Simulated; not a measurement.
# Nudged elastic band, with input and output: SiH₄SO₃

SiH₄SO₃, computed with RKS r2SCAN/def2-SVP.

One setting was made poor on purpose. It belongs to a series of runs on one base structure; here: band between the two ends. Figures and captions count atoms from 1; the log counts them from 0 in places.

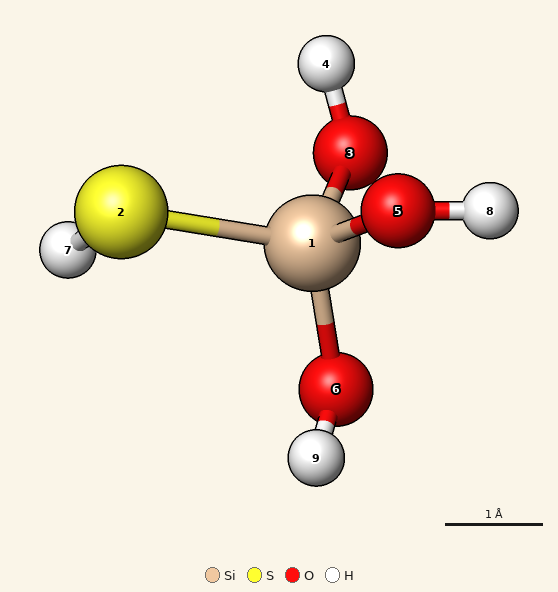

The structure as given in the input (ball-and-stick view, seen at a tilt; atoms are numbered from 1 in the order of the input). Bond lengths as drawn: H–O 0.96 to 0.97 Å, H–S 1.35 Å, O–Si 1.65 to 1.66 Å and S–Si 2.14 Å.

**Input file**
```yaml
crystal:
  periodic: [false, false, false]
  atoms:
    - { symbol: Si, position_ang: [-0.106637, -0.021194, 0.013601] }
    - { symbol: S, position_ang: [1.418323, 1.461485, 0.229803] }
    - { symbol: O, position_ang: [0.193246, -1.406727, 0.859989] }
    - { symbol: H, position_ang: [0.493718, -1.270885, 1.766128] }
    - { symbol: O, position_ang: [-1.438882, 0.801126, 0.5505] }
    - { symbol: O, position_ang: [-0.258912, -0.589505, -1.528594] }
    - { symbol: H, position_ang: [2.362209, 0.662335, -0.317096] }
    - { symbol: H, position_ang: [-2.245839, 0.275936, 0.622537] }
    - { symbol: H, position_ang: [-0.417328, 0.08743, -2.196869] }
basis:
  gaussian: { orbitals: def2-SVP }
hamiltonian:
  xc: r2scan
neb:
  order_check: false
  images: 1
  f_tol: 0.03
  max_iterations: 60
  climbing: true
  final_atoms:
    - { symbol: Si, position_ang: [-0.52205638, -0.47927119, -0.09036591] }
    - { symbol: S, position_ang: [1.50275238, 0.92515033, 0.8355347] }
    - { symbol: O, position_ang: [-0.25656002, -1.66456752, 0.85015594] }
    - { symbol: H, position_ang: [1.62828888, -0.21252946, 1.56249579] }
    - { symbol: O, position_ang: [-1.75974495, 0.61066932, 0.03139441] }
    - { symbol: O, position_ang: [-0.02671765, -0.3715485, -1.65879678] }
    - { symbol: H, position_ang: [2.26223926, 0.43814883, -0.17221654] }
    - { symbol: H, position_ang: [-2.27848009, 0.51853005, 0.84066215] }
    - { symbol: H, position_ang: [-0.54982343, 0.23541914, -2.19886476] }
  initial_path:
    images:
      - { positions_ang: [[-0.106637, -0.021194, 0.013601], [1.418323, 1.461485, 0.229803], [0.193246, -1.406727, 0.859989], [0.493718, -1.270885, 1.766128], [-1.438882, 0.801126, 0.5505], [-0.258912, -0.589505, -1.528594], [2.362209, 0.662335, -0.317096], [-2.245839, 0.275936, 0.622537], [-0.417328, 0.08743, -2.196869]] }
      - { positions_ang: [[-0.41917678, -0.33469227, -0.08615496], [1.49090713, 1.0374072, 0.83068381], [0.14139234, -1.37761542, 0.93692937], [1.10466184, -0.64032869, 1.3322846], [-1.79676228, 0.47977059, 0.08870636], [-0.14485086, -0.52932005, -1.651468], [2.32812278, 0.61135833, -0.10359532], [-2.10672877, 0.74473327, 0.95088581], [-0.59766739, 0.00868805, -2.29827267]] }
      - { positions_ang: [[-0.52205638, -0.47927119, -0.09036591], [1.50275238, 0.92515033, 0.8355347], [-0.25656002, -1.66456752, 0.85015594], [1.62828888, -0.21252946, 1.56249579], [-1.75974495, 0.61066932, 0.03139441], [-0.02671765, -0.3715485, -1.65879678], [2.26223926, 0.43814883, -0.17221654], [-2.27848009, 0.51853005, 0.84066215], [-0.54982343, 0.23541914, -2.19886476]] }
```

Launch command:
```bash
dft run input.yaml --threads 2 --pin off --max-ram 3072MiB --backend cpu --events-out ev --progress --plain --runs-dir out
```

**The program's output**
```
Engine: dft, x86_64-unknown-linux-gnu
Functional definition: r2SCAN
  parameter k0 = 0.174
  parameter k1 = 0.065
  parameter a1 = 4.9479
  exchange = r2scan_x(k0 = k0, k1 = k1, a1 = a1)
  correlation = r2scan_c
1062 factors; their error is unknown
mean field evaluation 1: about -24897.6100 eV, gradient 8.2e1 eV
mean field evaluation 2: about -24875.4734 eV, gradient 1.4e2 eV
mean field evaluation 4: about -24908.8928 eV, gradient 5.6e0 eV
mean field evaluation 8: about -24908.9567 eV, gradient 3.2e-1 eV
mean field evaluation 16: about -24908.8954 eV, gradient 1.2e-3 eV
mean field -24908.89538101 eV, -915.3850213966 hartree, gradient 6.5e-6 eV, S^2 0.000000; 0 other end points of the search recorded, 0 dependent functions left out
the calculation of the forces begins
reference -24908.89538958 eV, -915.3850217114 hartree; 29, 29 occupied and 69, 69 virtual orbitals, 1062 factors
1062 factors; their error is unknown
mean field evaluation 32: about -24906.8618 eV, gradient 2.4e-2 eV
mean field -24906.86184582 eV, -915.3102903565 hartree, gradient 2.8e-5 eV, S^2 0.000000; 0 other end points of the search recorded, 0 dependent functions left out
[... from here on the field's lines of each further geometry are left out, up to the last ...]
NEB iter   1: max|band force component| = 2.185e0 eV/Å  barrier→ = 2.0335 eV  barrier← = 0.0000 eV  Δτ_max = 0.2000 Å  (87 SCF iters)
NEB iter   2: max|band force component| = 2.152e0 eV/Å  barrier→ = 2.0335 eV  barrier← = 0.0000 eV  Δτ_max = 0.1956 Å  (36 SCF iters)
NEB iter   3: max|band force component| = 1.561e0 eV/Å  barrier→ = 2.0335 eV  barrier← = 0.0000 eV  Δτ_max = 0.1686 Å  (33 SCF iters)
NEB iter   4: max|band force component| = 8.272e-1 eV/Å  barrier→ = 2.0335 eV  barrier← = 0.0000 eV  Δτ_max = 0.0770 Å  (30 SCF iters)
NEB iter   5: max|band force component| = 1.205e0 eV/Å  barrier→ = 0.4895 eV  barrier← = -1.5441 eV  CI = image 1  Δτ_max = 0.1993 Å  (29 SCF iters)
NEB iter   6: max|band force component| = 1.729e0 eV/Å  barrier→ = 1.0209 eV  barrier← = -1.0126 eV  CI = image 1  Δτ_max = 0.1988 Å  (35 SCF iters)
NEB iter   7: max|band force component| = 3.824e0 eV/Å  barrier→ = 2.1187 eV  barrier← = 0.0851 eV  CI = image 1  Δτ_max = 0.0997 Å  (33 SCF iters)
NEB iter   8: max|band force component| = 2.875e0 eV/Å  barrier→ = 2.0810 eV  barrier← = 0.0475 eV  CI = image 1  Δτ_max = 0.1945 Å  (30 SCF iters)
NEB iter   9: max|band force component| = 4.787e0 eV/Å  barrier→ = 2.8502 eV  barrier← = 0.8166 eV  CI = image 1  Δτ_max = 0.0987 Å  (35 SCF iters)
NEB iter  10: max|band force component| = 3.108e0 eV/Å  barrier→ = 2.6147 eV  barrier← = 0.5812 eV  CI = image 1  Δτ_max = 0.1976 Å  (32 SCF iters)
NEB iter  11: max|band force component| = 2.998e0 eV/Å  barrier→ = 2.5180 eV  barrier← = 0.4845 eV  CI = image 1  Δτ_max = 0.2000 Å  (35 SCF iters)
NEB iter  12: max|band force component| = 7.011e-1 eV/Å  barrier→ = 2.1959 eV  barrier← = 0.1623 eV  CI = image 1  Δτ_max = 0.1539 Å  (35 SCF iters)
NEB iter  13: max|band force component| = 6.028e-1 eV/Å  barrier→ = 2.1179 eV  barrier← = 0.0844 eV  CI = image 1  Δτ_max = 0.0776 Å  (31 SCF iters)
NEB iter  14: max|band force component| = 4.532e-1 eV/Å  barrier→ = 2.0965 eV  barrier← = 0.0629 eV  CI = image 1  Δτ_max = 0.1558 Å  (31 SCF iters)
NEB iter  15: max|band force component| = 2.427e-1 eV/Å  barrier→ = 2.0720 eV  barrier← = 0.0384 eV  CI = image 1  Δτ_max = 0.1126 Å  (31 SCF iters)
NEB iter  16: max|band force component| = 1.588e-1 eV/Å  barrier→ = 2.0570 eV  barrier← = 0.0235 eV  CI = image 1  Δτ_max = 0.0897 Å  (30 SCF iters)
NEB iter  17: max|band force component| = 1.905e-1 eV/Å  barrier→ = 2.0549 eV  barrier← = 0.0214 eV  CI = image 1  Δτ_max = 0.0304 Å  (30 SCF iters)
NEB iter  18: max|band force component| = 2.769e-1 eV/Å  barrier→ = 2.0537 eV  barrier← = 0.0202 eV  CI = image 1  Δτ_max = 0.0152 Å  (30 SCF iters)
NEB iter  19: max|band force component| = 1.686e-1 eV/Å  barrier→ = 2.0524 eV  barrier← = 0.0188 eV  CI = image 1  Δτ_max = 0.0152 Å  (32 SCF iters)
NEB iter  20: max|band force component| = 8.460e-2 eV/Å  barrier→ = 2.0515 eV  barrier← = 0.0179 eV  CI = image 1  Δτ_max = 0.0072 Å  (32 SCF iters)
NEB iter  21: max|band force component| = 6.491e-2 eV/Å  barrier→ = 2.0511 eV  barrier← = 0.0176 eV  CI = image 1  Δτ_max = 0.0114 Å  (31 SCF iters)
NEB iter  22: max|band force component| = 3.597e-2 eV/Å  barrier→ = 2.0509 eV  barrier← = 0.0174 eV  CI = image 1  Δτ_max = 0.0124 Å  (31 SCF iters)
NEB iter  23: max|band force component| = 4.923e-2 eV/Å  barrier→ = 2.0508 eV  barrier← = 0.0172 eV  CI = image 1  Δτ_max = 0.0062 Å  (31 SCF iters)
NEB iter  24: max|band force component| = 3.325e-2 eV/Å  barrier→ = 2.0506 eV  barrier← = 0.0171 eV  CI = image 1  Δτ_max = 0.0105 Å  (25 SCF iters)
NEB iter  25: max|band force component| = 4.003e-2 eV/Å  barrier→ = 2.0507 eV  barrier← = 0.0171 eV  CI = image 1  Δτ_max = 0.0052 Å  (32 SCF iters)
NEB iter  26: max|band force component| = 4.115e-2 eV/Å  barrier→ = 2.0506 eV  barrier← = 0.0171 eV  CI = image 1  Δτ_max = 0.0026 Å  (26 SCF iters)
the calculation of the forces begins
reference -24906.84485099 eV, -915.3096658082 hartree; 29, 29 occupied and 69, 69 virtual orbitals, 1062 factors
1062 factors; their error is unknown
mean field evaluation 256: about -24906.8448 eV, gradient 6.4e-2 eV
mean field -24906.84484254 eV, -915.3096654977 hartree, gradient 9.4e-6 eV, S^2 0.000000; 1 other end points of the search recorded, 0 dependent functions left out
the calculation of the forces begins
reference -24906.84485099 eV, -915.3096658082 hartree; 29, 29 occupied and 69, 69 virtual orbitals, 1062 factors
NEB iter  27: max|band force component| = 2.021e-2 eV/Å  barrier→ = 2.0505 eV  barrier← = 0.0170 eV  CI = image 1  Δτ_max = 0.0000 Å  (58 SCF iters)
```

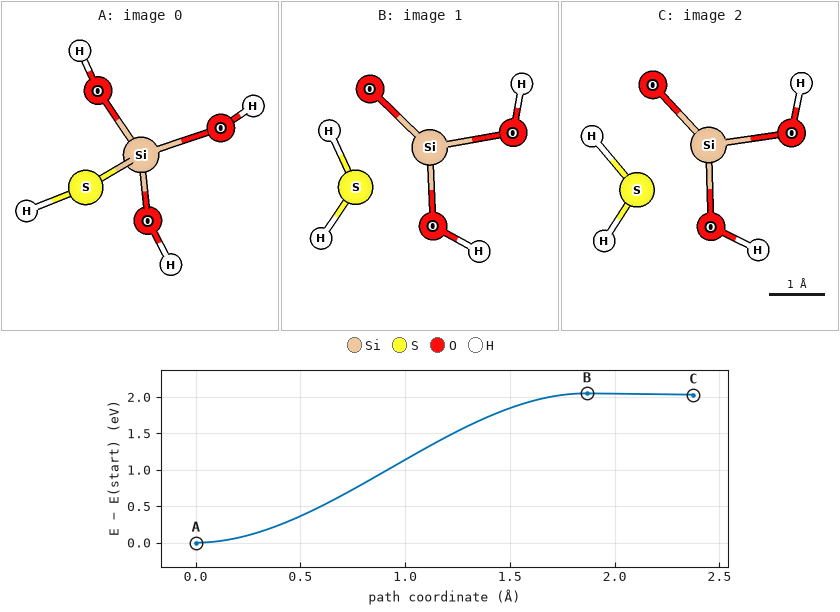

Images of the last band (counted from 0; ball-and-stick, seen at a tilt) above the energy along the path; the line is a cubic interpolation that uses the forces. The highest image is number 1, 2.051 eV above the start and 0.017 eV above the end (the climbing image); the end lies 2.034 eV above the start. The path is 2.37 Å long. The band converged in 27 iterations.

```
Total energy: -24906.84485099 eV, -915.3096658082 hartree
Atom 0 at    -0.467233    -0.429661    -0.053724 Å, force     0.007061     0.008783    -0.008592 eV/Å
Atom 1 at     1.551943     0.979768     0.802494 Å, force    -0.004840    -0.020516     0.007574 eV/Å
Atom 2 at    -0.048283    -1.506347     0.974874 Å, force    -0.007783     0.003118     0.001888 eV/Å
Atom 3 at     1.311155    -0.286879     1.345839 Å, force     0.001939     0.018512    -0.007423 eV/Å
Atom 4 at    -1.768530     0.574961     0.059931 Å, force    -0.004116    -0.007977     0.006175 eV/Å
Atom 5 at    -0.086905    -0.478758    -1.649275 Å, force     0.008879    -0.004663    -0.004262 eV/Å
Atom 6 at     2.319774     0.464873    -0.184660 Å, force    -0.001108    -0.000124    -0.000535 eV/Å
Atom 7 at    -2.212857     0.566760     0.917612 Å, force     0.002496     0.002048     0.004399 eV/Å
Atom 8 at    -0.599167     0.115283    -2.213092 Å, force    -0.002528     0.000818     0.000775 eV/Å
Dipole moment:    -0.039250     0.623738    -0.214571 e Å
this run last wrote the band of iteration 27 to [file]
```

**The last band as extended XYZ (Å, eV, eV/Å)**
```
9
Properties=species:S:1:pos:R:3:forces:R:3 image=0 energy=-24908.89538
Si   -0.1066   -0.0212    0.0136    0.0026  -0.0038   0.0080
S     1.4183    1.4615    0.2298   -0.0038  -0.0057  -0.0001
O     0.1932   -1.4067    0.8600    0.0068   0.0061   0.0031
H     0.4937   -1.2709    1.7661   -0.0035  -0.0019  -0.0015
O    -1.4389    0.8011    0.5505    0.0003   0.0018  -0.0042
O    -0.2589   -0.5895   -1.5286   -0.0036   0.0049  -0.0050
H     2.3622    0.6623   -0.3171   -0.0001   0.0005  -0.0007
H    -2.2458    0.2759    0.6225    0.0006  -0.0006   0.0002
H    -0.4173    0.0874   -2.1969    0.0005  -0.0013   0.0002
9
Properties=species:S:1:pos:R:3:forces:R:3 image=1 energy=-24906.84484
Si   -0.4672   -0.4297   -0.0537    0.0071   0.0088  -0.0086
S     1.5519    0.9798    0.8025   -0.0048  -0.0205   0.0076
O    -0.0483   -1.5063    0.9749   -0.0078   0.0031   0.0019
H     1.3112   -0.2869    1.3458    0.0019   0.0185  -0.0074
O    -1.7685    0.5750    0.0599   -0.0041  -0.0080   0.0062
O    -0.0869   -0.4788   -1.6493    0.0089  -0.0047  -0.0043
H     2.3198    0.4649   -0.1847   -0.0011  -0.0001  -0.0005
H    -2.2129    0.5668    0.9176    0.0025   0.0020   0.0044
H    -0.5992    0.1153   -2.2131   -0.0025   0.0008   0.0008
9
Properties=species:S:1:pos:R:3:forces:R:3 image=2 energy=-24906.86185
Si   -0.5221   -0.4793   -0.0904   -0.0084  -0.0233   0.0149
S     1.5028    0.9252    0.8355   -0.0040  -0.0057  -0.0076
O    -0.2566   -1.6646    0.8502    0.0033   0.0141  -0.0090
H     1.6283   -0.2125    1.5625    0.0043   0.0022  -0.0049
O    -1.7597    0.6107    0.0314    0.0169  -0.0022  -0.0194
O    -0.0267   -0.3715   -1.6588   -0.0109   0.0180   0.0019
H     2.2622    0.4381   -0.1722    0.0080   0.0006   0.0080
H    -2.2785    0.5185    0.8407   -0.0167   0.0032   0.0144
H    -0.5498    0.2354   -2.1989    0.0075  -0.0069   0.0016
```

**Results in brief**

| quantity | value |
| --- | --- |
| outcome | converged |
| highest image above the start | 2.050 eV |
| highest image above the end | 0.017 eV |
| hardware | 2 threads of Intel Xeon (Sapphire Rapids), 16 GiB of memory available, shared host |
| wall time | 54 s (CPU time 1.7 min) |
| peak memory | 0.18 GiB |

**Notes**

A deliberately poor setting: few images. Whether the highest image is a saddle point, and of what order, was not checked.
